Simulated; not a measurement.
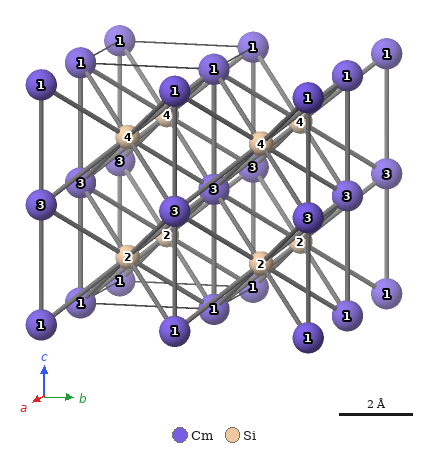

A crystal of CmSi (built on the CsCl type), before the relaxation. The picture is a ball-and-stick view of the cell of the calculation, repeated 2 × 2 × 1 with one cell outlined, seen slightly off an axis.

Case: volume × 1.070.

Theory: DFT PBE+U, scalar-relativistic, plane waves, PAW.

Input file:
```yaml
crystal:
  lattice:
    - [3.831090424, 0.0, 0.0]
    - [0.0, 3.831090424, 0.0]
    - [0.0, 0.0, 6.7018037656]
  atoms:
    - { symbol: Cm, position: [0.0, 0.0, 0.0], spin: 7.72 }
    - { symbol: Si, position: [0.5, 0.5, 0.250006187] }
    - { symbol: Cm, position: [0.0, 0.0, 0.5], spin: -7.72 }
    - { symbol: Si, position: [0.5, 0.5, 0.749993813] }
basis:
  ecutwfc: 420
  ecutrho_ratio: 4
kpoints:
  mp_grid: { grid: [8, 8, 4] }
hamiltonian:
  xc: pbe
  hubbard:
    sites:
      - { species: Cm, l: f, u_eff: 4.0, starting_ns: start.occupation_matrices }
    ns_hold: { iters: 6 }
scf:
  occupations: { method: gaussian, width: 0.05 }
  lower_state_search: "off"
output:
  forces: true
  stress: true
  eigenvalues: true
  populations: true
magnetization:
  spin_polarized: true
relax:
  f_tol: 0.01
  max_steps: 40
  cell: { stress_tol: 0.1, fix: [volume] }
```

Question: What does the optimiser find from here?

Answer: No atom moves by more than 0.005 Å relative to the cell. The drawn cell changes at constant volume: a = b 3.831 → 3.815 Å (−0.4 %), c 6.702 → 6.760 Å (+0.9 %). Among the contacts that change: Cm1–Cm3 3.351 → 3.380 Å. The space group stays P4/mmm (No. 123). Over 2 accepted moves (3 points after the start) the energy falls by 0.2 meV per atom. Pressure: −4.13 GPa at the start and −4.06 GPa at the end. The SCF was repeated once at an unchanged geometry on a basis and grid sized afresh for the cell, which shifted the energy by less than 0.05 meV per atom at most. The run may lie on a higher electronic state than the lowest, so the end point isn't shown to be the ground-state structure.

Final geometry:

```xyz
4
Lattice="3.8145 0.0000 0.0000 0.0000 3.8145 0.0000 0.0000 0.0000 6.7601" Properties=species:S:1:pos:R:3 pbc="T T T"
Cm    0.0000    0.0000    6.7601
Si    1.9073    1.9073    1.6900
Cm    3.8145    3.8145    3.3800
Si    1.9073    1.9073    5.0701
```

The end point in the same view:

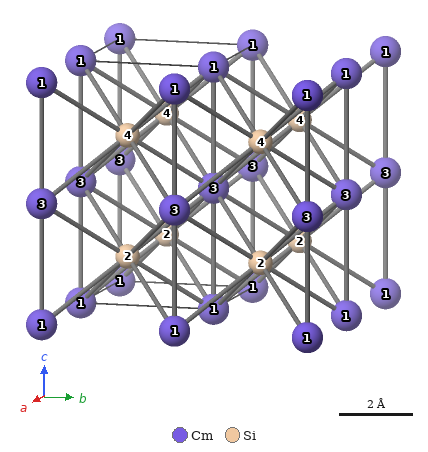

Time and hardware: the PBE+U fixed-volume relaxation behind this (4 atoms in its input) needed 72 s (wall time) on 2 threads (processor not recorded). The program was a development build.
